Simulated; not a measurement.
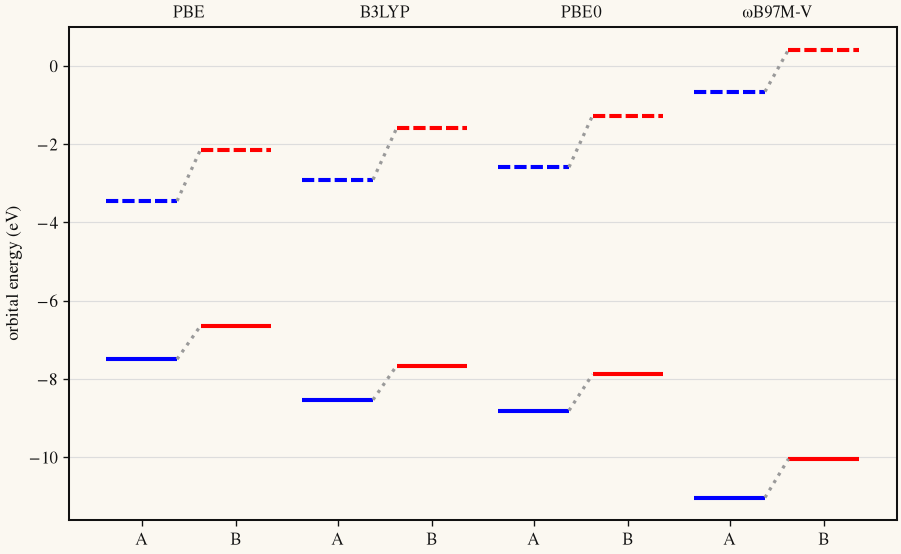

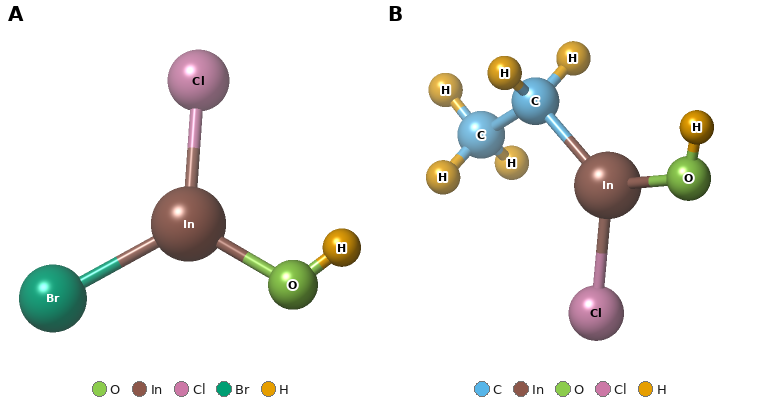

One change: A, InHOBrCl (SMILES [OH][In]([Cl])[Br]), becomes B, C₂H₆ClInO (SMILES C[CH2][In]([OH])[Cl]). Br on In is replaced by C₂H₅. HOMO (solid) and LUMO (dashed) computed in def2-TZVPP at PBE0-D4/def2-TZVP geometries, both minima by their frequencies, gas phase. Empty levels above zero depend strongly on the basis.

### What does the change do to HOMO and LUMO?

PBE: the HOMO rises by 0.85 eV, the LUMO rises by 1.31 eV, and the separation goes from 4.04 to 4.50 eV. B3LYP: the HOMO rises by 0.87 eV, the LUMO rises by 1.31 eV, and the separation goes from 5.63 to 6.07 eV. PBE0: the HOMO rises by 0.92 eV, the LUMO rises by 1.32 eV, and the separation goes from 6.22 to 6.61 eV. ωB97M-V: the HOMO rises by 0.99 eV, the LUMO rises by 1.07 eV, and the separation goes from 10.37 to 10.45 eV.

### Do the functionals agree on the effect?

They agree on the direction for both levels; the HOMO shift lies between 0.85 and 0.99 eV and the LUMO shift between 1.07 and 1.32 eV, while the separations themselves differ by up to 6.3 eV between functionals.

Note: core potentials past krypton; spin-orbit coupling is left out, and with In it can shift these values; one conformer of each flexible molecule.
